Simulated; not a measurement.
**YbSn3: single-point calculation**

- system: YbSn3 (Pm-3m, 4 atoms in the cell)
- method: DFT, r2SCAN, plane waves, PAW, no spin polarisation

The structure was built on a prototype by a generator; it need not be a known phase. Figures and captions count atoms from 1; the log counts them from 0 in places.

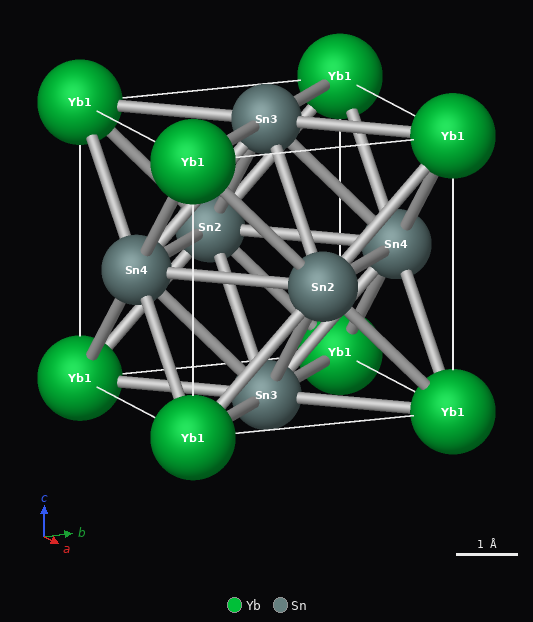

**Figure 1.** The input geometry (ball-and-stick view of the cell of the calculation, seen slightly off an axis; atoms are numbered from 1 in the order of the input). An atom can appear more than once, as a periodic image. Near neighbours in the periodic cell (some may lie outside the picture): Yb has 12 Sn at 3.31 Å; Sn has 8 Sn at 3.31 Å and 4 Yb at 3.31 Å.

Results in brief:

- outcome: converged
- space group (tolerance 0.01 Å): Pm-3m (221)
- electrons treated: 66
- free energy: −31923.4295 eV
- Fermi energy: 12.717 eV
- pressure: −0.01 GPa
- largest force (length of the vector): under 0.001 eV/Å
- hardware: 4 threads of Arm Neoverse V1, 24 GiB of memory available, shared host
- wall time: 11 s (CPU time 41 s)
- peak memory: 0.67 GiB

Notes:

Settings chosen away from the usual ones: magnetization = null, scf.initial_density.chi_scale = 0.1, scf.occupations.width = null, scf.occupations.method = "tetrahedron". These settings are looser than, or depart from, a standard set-up, so the numbers are not reference values for this system. Warnings of the run: forces and stress from tetrahedron occupations may miss the slope of the energy.

Input:
```yaml
crystal:
  lattice:
    - [4.6834880793, 0.0, 0.0]
    - [0.0, 4.6834880793, 0.0]
    - [0.0, 0.0, 4.6834880793]
  atoms:
    - { symbol: Yb, position: [0.0, 0.0, 0.0] }
    - { symbol: Sn, position: [0.0, 0.5, 0.5] }
    - { symbol: Sn, position: [0.5, 0.5, 0.0] }
    - { symbol: Sn, position: [0.5, 0.0, 0.5] }
basis:
  ecutwfc: 500
  ecutrho_ratio: 4
kpoints:
  mp_grid: { grid: [8, 8, 8] }
hamiltonian:
  xc: r2scan
scf:
  occupations: { method: tetrahedron }
  initial_density: { chi_scale: 0.1 }
output:
  forces: true
  stress: true
  write_density: true
  write_potential: true
  elf: true
  volumetric_format: npy
```

Launched with:
```bash
dft run input.yaml --threads 4 --pin off --max-ram 7168MiB --backend cpu --events-out ev --progress --plain --runs-dir out
```

The program's output:
```
Warning: output.forces, output.stress, relax.cell or npt_langevin: where a Kohn–Sham band that disperses or a degenerate level is filled in part under the method tetrahedron, the forces or the stress that this run publishes need not agree with its energy (scf.occupations.method in the input reference, under Limitations); prefer a smearing scheme for the forces or the stress
Engine: dft, aarch64-unknown-linux-gnu
Pseudopotentials: kind: paw
Pseudopotential: Yb, paw, valence charge 24, recommended cutoff 500 eV (meta_gga), Yb.paw
Pseudopotential: Sn, paw, valence charge 14, recommended cutoff 500 eV (meta_gga), Sn.paw
Functional definition: r2SCAN
  parameter k0 = 0.174
  parameter k1 = 0.065
  parameter a1 = 4.9479
  exchange = r2scan_x(k0 = k0, k1 = k1, a1 = a1)
  correlation = r2scan_c
Crystal: 4 atoms, lattice volume = 102.733 Å³
Basis set: ecut = 500 eV, 2553 PW (Γ), exchange–correlation on 144×144×144 points (64 copies of the dense FFT grid, shifted against one another)
Bands: 40, of which v1, the nominal top of the filled ones, is band 33 counted from 1 (32 counted from 0)
Symmetry: 48 space group operations
Space group: Pm-3m (ITA 221), of the structure as read, at distance tolerance 4.7e-5 Å
k-points: 35 of 512
Non-local potential: Yb, projectors of the file, l = 0: 3, l = 1: 2, l = 2: 2, l = 3: 3
Non-local potential: Sn, projectors of the file, l = 0: 2, l = 1: 2, l = 2: 2, l = 3: 2
PAW form: soft (Blöchl's): semilocal exchange-correlation on the pseudo side does not see the compensation charge
PAW frozen core: Yb, regenerated for the run's functional (the file was generated under x = pbe(κ = 0.804, μ = 0.2195149727645171), c = pbe(β = 0.06672455060314922))
PAW frozen core: Sn, regenerated for the run's functional (the file was generated under x = pbe(κ = 0.804, μ = 0.2195149727645171), c = pbe(β = 0.06672455060314922))
PAW one-centre angular grid: Yb, 2702 points (default); XC on 160 Gauss nodes
PAW one-centre angular grid: Sn, 590 points (default); XC on 249 of its mesh's 2787 points in the sphere
Initial density: superposition of atomic densities (chi_scale 0.1, normalization cell)
Initial wavefunctions: pseudopotential atomic-orbital guess
Functional: x = r2scan, c = r2scan; τ floored in thin density (d = 2e-4 eV/Å³)
iter 1 solved again at ethr=1.27e-3 eV; its pass at ethr=3.10e-3 eV (dr2=8.40e-1 eV) is discarded
SCF iter   1: F=—  HF=-31923.348700 eV  |F-HF|=—  |Δ(HF+E_count)|=         —  Δρ=2.72e-2  dr2=8.35e-1  dr2_τ=7.99e-3  ethr=1.27e-3  ⟨swp⟩=1.4  Hψ=7824  notcnv=0
preconditioner: auto → Kerker (q_TF=auto, 2.534 Å⁻¹)  [metal: no gap  n_scr=26 (ndim 8)  ℏωp=29.3 eV  f_vac=0.000]
SCF iter   2: F=—  HF=-31925.015177 eV  |F-HF|=—  |Δ(HF+E_count)|=    1.67e0  Δρ=2.13e-1  dr2=4.62e1  dr2_τ=1.70e-2  ethr=1.27e-3  ⟨swp⟩=4.5  Hψ=3454  notcnv=0  defer=1  recentre
SCF iter   3: F=—  HF=-31923.453216 eV  |F-HF|=—  |Δ(HF+E_count)|=    1.56e0  Δρ=2.50e-2  dr2=6.71e-1  dr2_τ=6.81e-3  ethr=1.27e-3  ⟨swp⟩=4.0  Hψ=3652  notcnv=0  defer=49
SCF iter   4: F=—  HF=-31923.402781 eV  |F-HF|=—  |Δ(HF+E_count)|=   5.04e-2  Δρ=1.87e-2  dr2=3.88e-1  dr2_τ=5.03e-3  ethr=1.02e-3  ⟨swp⟩=1.9  Hψ=1743  notcnv=0  defer=49
SCF iter   5: F=—  HF=-31923.398336 eV  |F-HF|=—  |Δ(HF+E_count)|=   4.45e-3  Δρ=1.12e-2  dr2=1.20e-1  dr2_τ=2.86e-3  ethr=5.88e-4  ⟨swp⟩=2.8  Hψ=1678  notcnv=0  defer=50
SCF iter   6: F=—  HF=-31923.431193 eV  |F-HF|=—  |Δ(HF+E_count)|=   3.29e-2  Δρ=1.03e-2  dr2=1.01e-1  dr2_τ=4.53e-4  ethr=1.82e-4  ⟨swp⟩=3.9  Hψ=3105  notcnv=0  defer=51
SCF iter   7: F=—  HF=-31923.430515 eV  |F-HF|=—  |Δ(HF+E_count)|=   6.78e-4  Δρ=6.80e-3  dr2=4.57e-2  dr2_τ=2.95e-5  ethr=1.53e-4  ⟨swp⟩=2.9  Hψ=1935  notcnv=0  defer=51
SCF iter   8: F=—  HF=-31923.438055 eV  |F-HF|=—  |Δ(HF+E_count)|=   7.54e-3  Δρ=1.02e-2  dr2=1.05e-1  dr2_τ=4.13e-5  ethr=6.92e-5  ⟨swp⟩=2.3  Hψ=1807  notcnv=0  defer=51  recentre
SCF iter   9: F=—  HF=-31923.436077 eV  |F-HF|=—  |Δ(HF+E_count)|=   1.98e-3  Δρ=8.56e-3  dr2=7.80e-2  dr2_τ=2.06e-5  ethr=6.92e-5  ⟨swp⟩=1.3  Hψ=1363  notcnv=0  defer=51
SCF iter  10: F=—  HF=-31923.437015 eV  |F-HF|=—  |Δ(HF+E_count)|=   9.38e-4  Δρ=8.86e-3  dr2=8.18e-2  dr2_τ=1.53e-5  ethr=6.92e-5  ⟨swp⟩=1.9  Hψ=1411  notcnv=0  defer=51
SCF iter  11: F=—  HF=-31923.429563 eV  |F-HF|=—  |Δ(HF+E_count)|=   7.45e-3  Δρ=6.11e-4  dr2=2.26e-4  dr2_τ=6.10e-6  ethr=6.92e-5  ⟨swp⟩=3.1  Hψ=1946  notcnv=0  defer=51
SCF iter  12: F=—  HF=-31923.429451 eV  |F-HF|=—  |Δ(HF+E_count)|=   1.12e-4  Δρ=2.13e-4  dr2=4.72e-5  dr2_τ=1.38e-6  ethr=3.42e-7  ⟨swp⟩=3.6  Hψ=3168  notcnv=0  defer=51
SCF iter  13: F=—  HF=-31923.429504 eV  |F-HF|=—  |Δ(HF+E_count)|=   5.31e-5  Δρ=5.77e-5  dr2=6.03e-6  dr2_τ=6.23e-8  ethr=7.15e-8  ⟨swp⟩=3.7  Hψ=2874  notcnv=0  defer=51
SCF iter  14: F=—  HF=-31923.429510 eV  |F-HF|=—  |Δ(HF+E_count)|=   5.90e-6  Δρ=1.59e-5  dr2=4.26e-7  dr2_τ=1.30e-8  ethr=9.14e-9  ⟨swp⟩=3.9  Hψ=2969  notcnv=0  defer=51
SCF iter  15: F=-31923.429510 eV  HF=-31923.429510 eV  |F-HF|=2.82e-8  |Δ(HF+E_count)|=   1.71e-7  Δρ=5.01e-6  dr2=3.61e-8  dr2_τ=1.03e-9  ethr=1.52e-10  ⟨swp⟩=12.5  Hψ=12884  notcnv=0
SCF 1 converged in 15 iterations: F = -31923.429510 eV  dr2 = 3.61e-8
  greatest PAW one-centre occupation: 0.996 electrons in one spin orbital (limit 2), on the Yb atom at site 0 (counted from 0), in its partial waves of l = 0
```

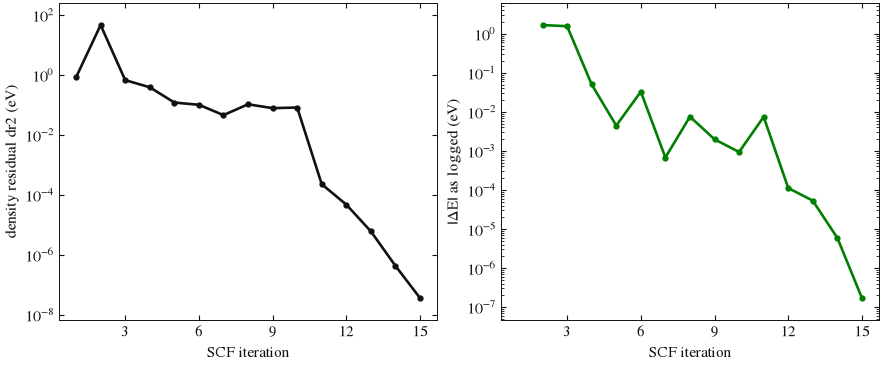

**Figure 2.** Convergence of the self-consistent field: density residual dr2 and size of the energy change against the SCF iteration. The residual falls unevenly and jumps up by a factor of two or more 2 times on the way down.

```
SCF converged after 15 iterations
Stability not checked: this state was not tested for a lower state beside it, because cold or Methfessel-Paxton smearing, or corrected tetrahedra, fill the levels in a way that the test cannot read (fill_not_monotonic; see scf.lower_state_search)
Free energy (F): -31923.429510 eV
Harris-Foulkes:  -31923.429510 eV  (|F-HF|=2.82e-8)
Internal energy: -31923.429233 eV  (E = F + TS)
E sigma→0 (E₀):  -31923.429510 eV
Entropy (-TS):   -0.000277 eV (-0.069 meV/atom)
Fermi energy:    12.717055 eV
--- Per-component energies (eV) ---
  E_band       = -160.104496
  E_kinetic    = 918.651821
  E_local      = -8410.048287  (includes V_loc(G=0)·N_el)
  E_nonlocal   = 441.959212
  E_hartree    = 4183.868133
  E_xc         = -1287.659019
  E_vxc        = -547.029711  (∫ρ·V_xc dr)
  E_paw        = -19837.792368  (= ΣΔE_a)
  E_vpaw       = -965.827520  (= ΣTr[D̂ρ^β])
  E_aug_tail   = 0.000001  (compensation charges beyond the density's cutoff)
  E_vtau       = 34.460263  (kinetic-family band-sum trace: ∫τ·v_τ [+ j·A + Jᵃ·Aᵃ] dr)
  E_ewald      = -7935.463891
  E_core_change = 3.055166  (= ΣΔE_core)
  E_smearing   = -0.000277  (= −TS)
  E_closure    = -0.000000  (closes the sum)
  Σ components = -31923.429510   (vs F -31923.429510, Δ=0.00e0)
--- Forces (eV/Å), atoms counted from 1 ---
  atom   1  Yb    -0.00000000    -0.00000000     0.00000000
  atom   2  Sn     0.00000000     0.00000000     0.00000000
  atom   3  Sn    -0.00000000    -0.00000000     0.00000000
  atom   4  Sn    -0.00000000    -0.00000000    -0.00000000
  max |Σ_I F_I| component: 1.71e-29 eV/Å
--- Stress (GPa, compression-positive) ---
       -0.009366      -0.000000      -0.000000
        0.000000      -0.009366       0.000000
        0.000000       0.000000      -0.009366
  P = ⅓ Tr σ = -0.0094 GPa (-0.094 kbar)
--- Band table (eV; the first three rows and the last of 35) ---
  k-point 0: bands = ["-40.6260", "-12.3770", "-12.3770", "-12.3770", "-9.6615", "-9.6615", "-9.6615", "-9.6589", "-9.5223", "-9.5223", "-9.4748", "-9.4748", "-9.4709", "-9.4709", "-9.4709", "-9.3651", "-9.3651", "-9.3651", "-9.3461", "1.2783", "7.4857", "7.4857", "9.3991", "9.3991", "9.3991", "12.0171", "12.0171", "12.0171", "12.0629", "12.1391", "12.1391", "12.1391", "14.2373", "14.9377", "14.9377", "14.9377", "15.4805", "15.4805", "15.4805", "16.1129"]
  k-point 1: bands = ["-40.6259", "-12.3815", "-12.3781", "-12.3781", "-9.6600", "-9.6516", "-9.6507", "-9.6507", "-9.5211", "-9.5162", "-9.4797", "-9.4745", "-9.4724", "-9.4693", "-9.4693", "-9.3766", "-9.3766", "-9.3651", "-9.3515", "1.3994", "6.7497", "7.5618", "9.4721", "9.4721", "10.0389", "12.0027", "12.0133", "12.0133", "12.0621", "12.1353", "12.1353", "12.1395", "13.8868", "14.1274", "14.1274", "14.6565", "15.5174", "16.1329", "16.4889", "16.4889"]
  k-point 2: bands = ["-40.6259", "-12.3922", "-12.3807", "-12.3807", "-9.6563", "-9.6316", "-9.6199", "-9.6199", "-9.5186", "-9.4998", "-9.4935", "-9.4760", "-9.4737", "-9.4658", "-9.4658", "-9.4085", "-9.4085", "-9.3664", "-9.3651", "1.7560", "5.5404", "7.7715", "9.6690", "9.6690", "11.0243", "11.9094", "11.9900", "11.9900", "12.0602", "12.1239", "12.1239", "12.1485", "12.7271", "13.3301", "13.3301", "15.5816", "15.6123", "15.8078", "16.8288", "16.8288"]
  k-point 34: bands = ["-40.6255", "-12.3923", "-12.3923", "-12.3923", "-9.5984", "-9.5984", "-9.5984", "-9.5592", "-9.5580", "-9.5580", "-9.5580", "-9.4892", "-9.4892", "-9.4892", "-9.4447", "-9.4447", "-9.3642", "-9.3642", "-9.3642", "5.2715", "5.2715", "5.2715", "7.4268", "8.8270", "8.8270", "8.8270", "12.0871", "12.0871", "12.0871", "12.0927", "12.0991", "12.0991", "12.0991", "13.3807", "17.1700", "17.1700", "17.9786", "17.9786", "17.9786", "19.1892"]
```

File v_z.tsv:
```
# z_ang	v_es[eV]	v_tot[eV]
# format = dft-planar-average/11
# xc	r2scan
# density_cutoff_ev	2000
# datasets	Yb=:simpson_from_first_knot:soft:shift=0	Sn=:simpson_from_first_knot:soft:shift=0
# lattice	4.683488079	0.000000000	0.000000000
# lattice	0.000000000	4.683488079	0.000000000
# lattice	0.000000000	0.000000000	4.683488079
# sites	4
# site	70	0.000000000	0.000000000	0.000000000
# site	50	0.000000000	2.341744040	2.341744040
# site	50	2.341744040	2.341744040	0.000000000
# site	50	2.341744040	0.000000000	2.341744040
0.000000	4.936686e0	-8.602319e0
0.130097	4.989064e0	-8.385691e0
0.260194	5.182810e0	-7.701243e0
0.390291	5.606929e0	-6.597964e0
0.520388	6.351399e0	-5.119035e0
0.650484	7.454370e0	-3.280355e0
0.780581	8.833880e0	-1.264290e0
0.910678	1.022965e1	5.832460e-1
1.040775	1.125375e1	1.813902e0
1.170872	1.163916e1	2.177405e0
1.300969	1.134491e1	1.672434e0
1.431066	1.047150e1	5.375298e-1
1.561163	9.395436e0	-9.109665e-1
1.691260	8.633845e0	-2.337734e0
1.821356	8.504521e0	-3.318077e0
1.951453	8.995046e0	-3.783958e0
2.081550	9.814482e0	-3.861866e0
2.211647	1.054753e1	-3.743147e0
2.341744	1.083816e1	-3.677721e0
2.471841	1.054753e1	-3.743147e0
2.601938	9.814482e0	-3.861866e0
2.732035	8.995046e0	-3.783958e0
2.862132	8.504521e0	-3.318077e0
2.992228	8.633845e0	-2.337734e0
3.122325	9.395436e0	-9.109665e-1
3.252422	1.047150e1	5.375298e-1
3.382519	1.134491e1	1.672434e0
3.512616	1.163916e1	2.177405e0
3.642713	1.125375e1	1.813902e0
3.772810	1.022965e1	5.832460e-1
3.902907	8.833880e0	-1.264290e0
4.033004	7.454370e0	-3.280355e0
4.163101	6.351399e0	-5.119035e0
4.293197	5.606929e0	-6.597964e0
4.423294	5.182810e0	-7.701243e0
4.553391	4.989064e0	-8.385691e0
```
